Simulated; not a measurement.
**A series of single points on MoS2**

System: MoS2 (slab, 3 atoms in the cell).
Method: DFT PBE+D3(BJ), scalar-relativistic, plane waves, PAW, PAW set soft_1, no spin polarisation.

The 6 runs differ only in the geometry, by a strain of the cell at fixed fractional positions. Against run 4, the strain is εxx = η and εyy = η.

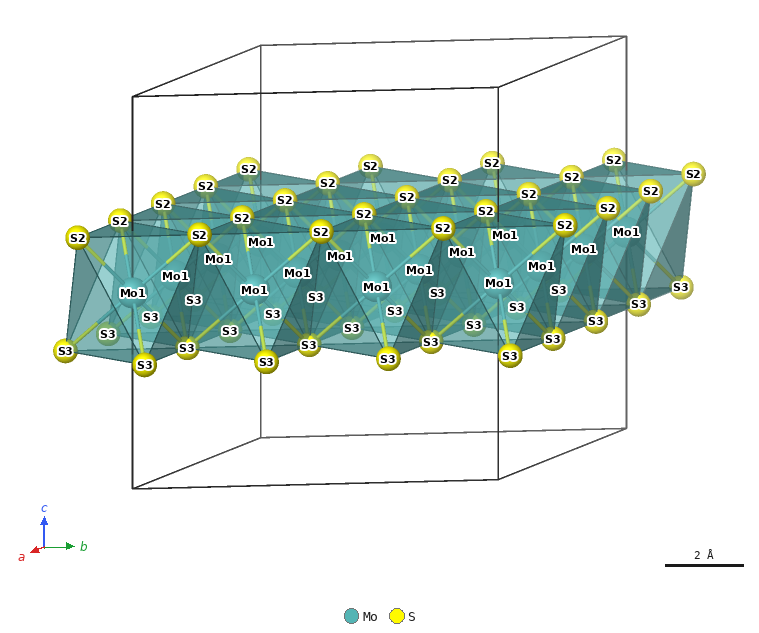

Figure 1. The structure of run 4 (polyhedral view of the 3 × 3 repeat of the cell, with the vacuum cut short, seen slightly off an axis; polyhedra are completed across the faces of the cell; atoms are numbered from 1 in the order of the input). An atom can appear more than once, as a periodic image.

**Input of run 4**
```yaml
crystal:
  lattice:
    - [3.187, 0.0, 0.0]
    - [-1.5935, 2.7600229619, 0.0]
    - [0.0, 0.0, 32.0]
  atoms:
    - { symbol: Mo, position: [0.0, 0.0, 0.5] }
    - { symbol: S, position: [0.3333333333, 0.6666666667, 0.550296875] }
    - { symbol: S, position: [0.6666666667, 0.3333333333, 0.449703125] }
  periodic: [true, true, false]
basis:
  ecutwfc: 420
kpoints:
  mp_grid: { grid: [15, 15, 1] }
hamiltonian:
  xc: pbe
  pseudopotentials: { kind: paw, paw: { folder: soft_1 } }
  dispersion: d3bj
scf:
  occupations: { method: gaussian, width: 0.1 }
output:
  forces: true
  stress: true
  eigenvalues: true
```

Command:
```bash
dft run input.yaml --threads 2 --pin off --max-ram 6144MiB --backend cpu --events-out ev --progress --plain --runs-dir out
```

Lattice vectors (Å) and fractional positions of run 4:
```
   3.187000    0.000000    0.000000
  -1.593500    2.760023    0.000000
   0.000000    0.000000   32.000000
Mo  0.000000  0.000000  0.500000
S   0.333333  0.666667  0.550297
S   0.666667  0.333333  0.449703
```

Run 3 differs from it as follows:
```diff
-    - [3.187, 0.0, 0.0]
-    - [-1.5935, 2.7600229619, 0.0]
+    - [3.083, 0.0, 0.0]
+    - [-1.5415, 2.6699563199, 0.0]
```

**Results, with one run withheld**

```tsv
run	strain parameter η (%)	free energy per atom, from the lowest run given (meV)
1	−6.5579	80.01
2	−4.9263	28.81
3	−3.2633	?
4	0.0000	0.00
5	1.6316	22.71
6	3.2946	59.48
```

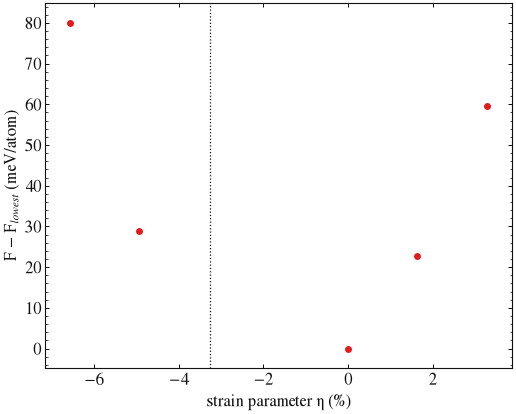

Figure 2. Free energy per atom of the runs given; the dotted line marks run 3.

What should run 3 give?

A cubic polynomial in the coordinate, fitted to the 5 runs given, misses them by at most 0.33 meV per atom. With x = η + 1.3116, it reads F = −8.4499 + 2.2751 x + 3.1435 x² − 0.095703 x³ (meV per atom). At run 3 it gives −0.20 meV per atom, and the run itself gives 0.31. The fit has its minimum at η = −1.6677 %. The fit misses that run by 0.51 meV per atom.

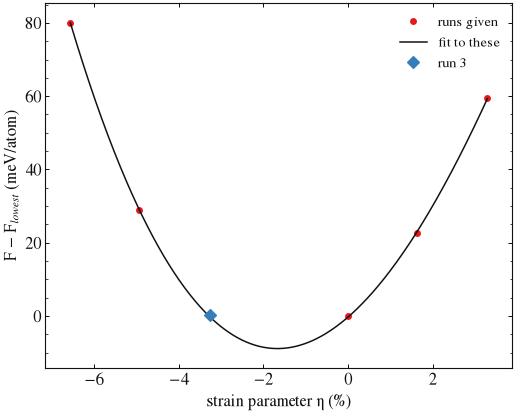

Figure 3. The fit and the withheld run.

**Output, shortened to warnings, some set-up lines, iterations and results (run 3)**
```
Basis set: ecut = 420 eV, 5135 PW (Γ), exchange–correlation on 48×48×432 points (8 copies of the dense FFT grid, shifted against one another)
Symmetry: 12 space group operations
k-points: 27 of 225
Initial density: superposition of atomic densities (neutral atoms: chi_scale 0, normalization atom)
[...]
SCF iter   1: F=—  HF=-6764.361695 eV  |F-HF|=—  |Δ(HF+E_count)|=         —  Δρ=3.96e-2  dr2=6.67e0  ethr=3.10e-3  ⟨swp⟩=17.8  Hψ=5293  notcnv=0
SCF iter   2: F=—  HF=-6763.288078 eV  |F-HF|=—  |Δ(HF+E_count)|=    1.07e0  Δρ=2.25e-2  dr2=1.34e0  ethr=3.10e-3  ⟨swp⟩=4.4  Hψ=1659  notcnv=0  defer=1
SCF iter   3: F=—  HF=-6762.956758 eV  |F-HF|=—  |Δ(HF+E_count)|=   3.31e-1  Δρ=5.11e-3  dr2=8.79e-2  ethr=3.10e-3  ⟨swp⟩=3.7  Hψ=1404  notcnv=0  defer=1
SCF iter   4: F=—  HF=-6762.935710 eV  |F-HF|=—  |Δ(HF+E_count)|=   2.10e-2  Δρ=7.95e-4  dr2=1.46e-3  ethr=3.38e-4  ⟨swp⟩=3.5  Hψ=1200  notcnv=0  defer=1
SCF iter   5: F=—  HF=-6762.936227 eV  |F-HF|=—  |Δ(HF+E_count)|=   5.16e-4  Δρ=1.50e-4  dr2=7.25e-5  ethr=5.63e-6  ⟨swp⟩=3.9  Hψ=1137  notcnv=0  defer=1
SCF iter   6: F=—  HF=-6762.936378 eV  |F-HF|=—  |Δ(HF+E_count)|=   1.51e-4  Δρ=3.73e-5  dr2=8.18e-6  ethr=2.79e-7  ⟨swp⟩=3.3  Hψ=927  notcnv=0  defer=1
SCF iter   7: F=—  HF=-6762.936380 eV  |F-HF|=—  |Δ(HF+E_count)|=   1.51e-6  Δρ=7.75e-6  dr2=1.18e-7  ethr=3.15e-8  ⟨swp⟩=3.6  Hψ=961  notcnv=0  defer=1
SCF iter   8: F=-6762.936380 eV  HF=-6762.936380 eV  |F-HF|=3.67e-8  |Δ(HF+E_count)|=   2.86e-7  Δρ=1.93e-6  dr2=6.23e-9  ethr=3.85e-10  ⟨swp⟩=13.5  Hψ=3382  notcnv=0
SCF 1 converged in 8 iterations: F = -6762.936380 eV  dr2 = 6.23e-9
SCF converged after 8 iterations
Free energy (F): -6762.936380 eV
Harris-Foulkes:  -6762.936380 eV  (|F-HF|=3.67e-8)
Internal energy: -6762.929100 eV  (E = F + TS)
E sigma→0 (E₀):  -6762.932740 eV
Entropy (-TS):   -0.007280 eV (-2.427 meV/atom)
Fermi energy:    -5.035396 eV
--- Per-component energies (eV) ---
  E_band       = -577.118596
  E_kinetic    = 636.465513
  E_local      = -50373.447940  (includes V_loc(G=0)·N_el)
  E_nonlocal   = 217.325307
  E_hartree    = 24753.852333
  E_xc         = -354.878394
  E_vxc        = -386.311241  (∫ρ·V_xc dr)
  E_paw        = -4428.855023  (= ΣΔE_a)
  E_vpaw       = -178.851596  (= ΣTr[D̂ρ^β])
  E_aug_tail   = 0.000045  (compensation charges beyond the density's cutoff)
  E_ewald      = 22787.605371
  E_disp       = -0.996312  (pairwise vdW)
  E_smearing   = -0.007280  (= −TS)
  E_closure    = 0.000000  (closes the sum)
  Σ components = -6762.936380   (vs F -6762.936380, Δ=0.00e0)
--- Forces (eV/Å), atoms counted from 1 ---
  atom   1  Mo     0.00000000    -0.00000000     0.00000000
  atom   2  S      0.00000000     0.00000000     0.44589234
  atom   3  S     -0.00000000    -0.00000000    -0.44589234
  max |Σ_I F_I| component: 2.31e-18 eV/Å
--- 2D stress c σ (N/m, compression-positive) ---
        3.012474       0.000000       0.000000
       -0.000000       3.012474       0.000000
        0.000000       0.000000       0.000000
  P = ½ c Tr σ = 3.0125 N/m
```

Timing: 6 timed runs behind this (PBE+D3(BJ) single point; inputs of 3 atoms) took 4.3 to 5.3 s of wall time each (median 4.4 s), on 2 threads of Arm Neoverse V1. The hosts were shared, so the times are rough. The program was a development build.
